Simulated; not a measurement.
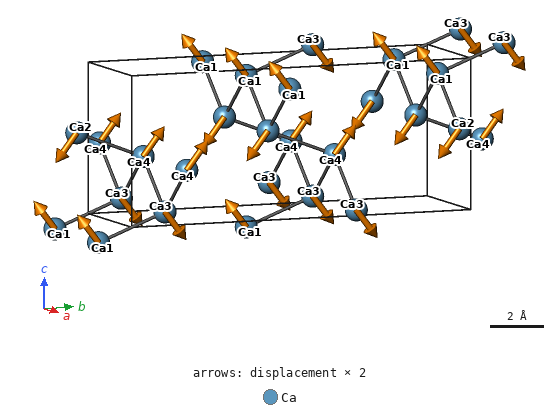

A relaxation of solid Ca (built on the black phosphorus_64 type) (coarse preliminary run). The starting structure is drawn; orange arrows show the displacements (the part carried along by the change of the cell is left out), magnified 2 times.

Style: ball-and-stick. Shown: the conventional cell (2 times the calculation's cell), slightly off an axis. Lengths and directions refer to the drawn axes.

Case: black phosphorus type (Cmce, No. 64).

Theory: DFT PBEsol, scalar-relativistic, plane waves, PAW.

Input
```yaml
crystal:
  lattice:
    - [2.2105925636, -7.0124537517, 0.0]
    - [2.2105925636, 7.0124537517, 0.0]
    - [0.0, 0.0, 5.8503899872]
  atoms:
    - { symbol: Ca, position: [0.098, 0.902, 0.91] }
    - { symbol: Ca, position: [0.598, 0.402, 0.59] }
    - { symbol: Ca, position: [0.902, 0.098, 0.09] }
    - { symbol: Ca, position: [0.402, 0.598, 0.41] }
basis:
  ecutwfc: 420
kpoints:
  mp_grid: { grid: [4, 4, 4] }
hamiltonian:
  xc: pbesol
scf:
  occupations: { method: gaussian, width: 0.1 }
  lower_state_search: "off"
output:
  forces: true
  stress: true
  eigenvalues: true
relax:
  adjacent_minimum: "off"
  f_tol: 0.04
  max_steps: 70
  cell: { stress_tol: 0.4 }
```

### What happened in the run?

Over 5 accepted moves (6 points after the start) the energy falls by 1059 meV per atom. The largest force component goes from 2 to 0.038 eV/Å. The pressure goes from 2.07 to 0.13 GPa. The SCF was repeated once at an unchanged geometry on a basis and grid sized afresh for the cell, which shifted the energy by less than 0.05 meV per atom at most. The largest moves relative to the cell, 0.72 Å, are those of Ca1, Ca2, Ca3 and Ca4. Ca3 goes along [0 1 −3]. The drawn cell changes as follows: a 4.421 → 3.887 Å (−12.1 %), b 14.025 → 13.340 Å (−4.9 %), c 5.850 → 6.290 Å (+7.5 %); the volume changes by −10.1 %. Near-neighbour distances that change, for instance: Ca1–Ca3 4.917 → 3.718 Å, Ca1–Ca2 4.551 → 3.694 Å, Ca1–Ca2 (another image) 2.897 → 3.700 Å, Ca1–Ca3 (another image) 2.944 → 3.501 Å. New bonds form: Ca1–Ca2 (4.55 → 3.69 Å), Ca1–Ca3 (4.92 → 3.72 Å), Ca2–Ca4 (4.92 → 3.72 Å), Ca3–Ca4 (4.55 → 3.69 Å). Among the angles between lasting bonds that change: Ca2–Ca1–Ca2 99.5° → 63.4°, Ca2–Ca1–Ca3 103.4° → 89.9°. The space group (tolerance 0.01 Å) goes from Cmce (No. 64) to Fmmm (No. 69). The run took of the order of 16 core-seconds on a shared host.
